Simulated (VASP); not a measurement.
# Band offsets between GaAs and GaP

The map shows the density of states layer by layer in a superlattice of GaAs and GaP, 24 atoms joined at (110) planes. An LDA calculation by VASP (a plane-wave cutoff of 420 eV and 6 × 4 × 1 k-points). The diagram gives the band edges of the two bulk crystals, lined up by the potentials at the atomic cores on either side of the contact; the numbers are gaps in eV. For HSE06 the line-up is the same and the bulk edges are recomputed.

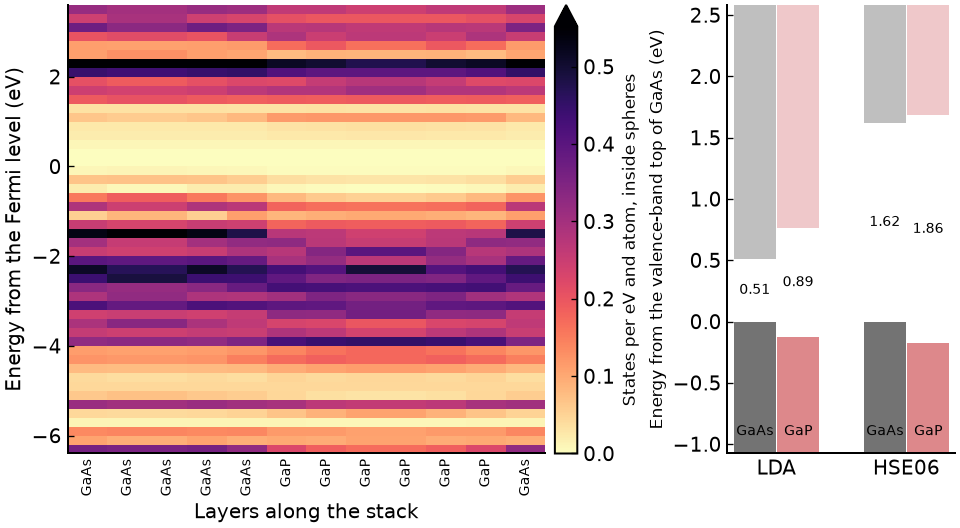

LDA puts the valence-band top of GaP 0.13 eV below that of GaAs and its conduction-band bottom 0.25 eV above. HSE06 puts the valence-band top of GaP 0.18 eV below that of GaAs and its conduction-band bottom 0.06 eV above. So the choice of functional moves these offsets by up to 0.2 eV. Where a computed gap is too small, the real conduction edge lies higher than drawn, which can change the order of the edges. Both share the in-plane lattice of GaAs, so GaP is strained, which shifts its edges. Spin–orbit coupling is left out.

Run time: 2.2 min on 8 MPI ranks of Intel Xeon 6975P-C (Granite Rapids), shared host (VASP, SCF and DOS, LDA, Ga2AsP, 24 atoms, k-mesh 6×4×1, cutoff 420 eV).
